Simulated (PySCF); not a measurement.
## Run report: SiF2, frequency calculation

The run: frequency calculation of SiF2. Method and program: RKS PBE0-D4/def2-TZVP, density fitting (PySCF 2.14.0).

The geometry comes from this level: PBE0-D4/def2-TZVP.

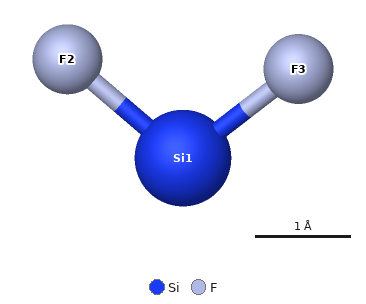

Figure 1. The input geometry (ball-and-stick view, seen at a tilt; atoms are numbered from 1 in the order of the input).

### The input
```python
import json, numpy as np
from pyscf import gto, scf, dft, mp, cc
EV, BOHR = 27.211386245988, 0.529177210903
mol = gto.M(atom="""
Si -1.180989 0.994551 -0.100285
F -0.314249 1.223031 1.226627
F -1.957483 -0.352657 0.283612
""", basis="def2-tzvp", charge=0, spin=0, max_memory=8670, verbose=0)
def mean_field(mol, dm=None):
    mf = dft.RKS(mol, xc="pbe0").density_fit()
    mf.conv_tol = 1e-9; mf.grids.level = 4
    mf.kernel(dm0=dm)
    if not mf.converged: mf = mf.newton().run(mf.mo_coeff, mf.mo_occ)
    assert mf.converged
    return mf
def d4(mol):
    from pyscf.dispersion.dftd4 import DFTD4Dispersion
    real = gto.M(atom=[(mol.atom_pure_symbol(i), mol.atom_coord(i)) for i in range(3)], unit='B', charge=mol.charge, spin=None, basis='def2-svp', verbose=0)
    r = DFTD4Dispersion(real, xc="pbe0", atm=True).get_dispersion(grad=True); return r["energy"], r["gradient"]
def energy_and_gradient(mol, dm=None):
    mf = mean_field(mol, dm); e, g = d4(mol)
    return mf, (mf.e_tot + e) * EV, (mf.nuc_grad_method().kernel()[:3] + g) * EV / BOHR
out = {}
from pyscf.hessian import thermo
mf = mean_field(mol); n = mol.natm; h = mf.Hessian().kernel(); x0 = mol.atom_coords()
for i in range(n):
    for a in range(3):
        g = []
        for s in (1, -1):
            x = x0.copy(); x[i, a] += s * 0.005; g.append(d4(mol.set_geom_(x, unit='B', inplace=False))[1])
        h[i, :, a, :] += (g[0] - g[1]) / 0.01
for i in range(n): h[i, i] -= h[i].sum(0)  # translational sum rule: the analytic Hessian lacks the grid's response
w = thermo.harmonic_analysis(mol, h, imaginary_freq=False)['freq_wavenumber']; r = w[w > 0] * 1.239842e-4; T = [298.15, 498.15, 698.15, 898.15]
print("Vibrations: " + " ".join(f"{a:.2f}" for a in w) + f" cm⁻¹, zero-point energy {r.sum() / 2:.6f} eV")
A = [r.sum() / 2 + 8.617333e-5 * t * np.log(1 - np.exp(-r / 8.617333e-5 / t)).sum() for t in T]
out.update(energy=(mf.e_tot + d4(mol)[0]) * EV, converged=True, hessian=(h.transpose(0, 2, 1, 3).reshape(3 * n, -1) * EV / BOHR**2).round(5).tolist(), temperatures=T, free_energy=A)
out['s2'] = mf.spin_square()[0]; out['nelec'] = mol.nelec
print(f"Total energy {out['energy']:.6f} eV, <S^2> {out['s2']:.4f}")
json.dump(out, open("out.json", "w"), default=float)
```

Run on 4 threads of Arm Neoverse V2, 23 GiB of memory available, shared host.

Launch command:
```bash
OMP_NUM_THREADS=4 python run.py
```

### Log
```
Vibrations: 339.70 855.51 870.30 cm⁻¹, zero-point energy 0.128045 eV
Total energy -13308.035316 eV, <S^2> 0.0000
```

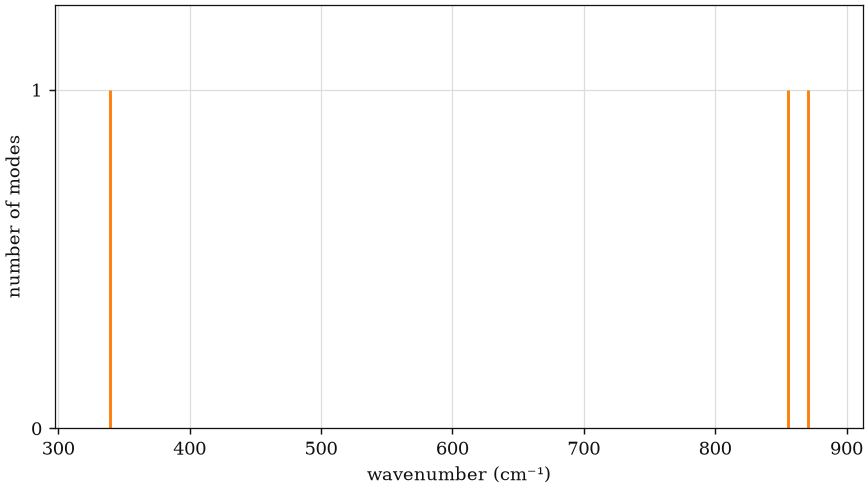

Figure 2. Harmonic vibrational wavenumbers from the force constants; neighbouring modes closer than 3 cm⁻¹ are counted in one stick. 3 modes from 340 to 870 cm⁻¹, none imaginary.

### Summary

- outcome: converged
- total energy: −13308.0353 eV
- wall time: 21 s (CPU time 71 s)
- peak memory: 1.3 GiB
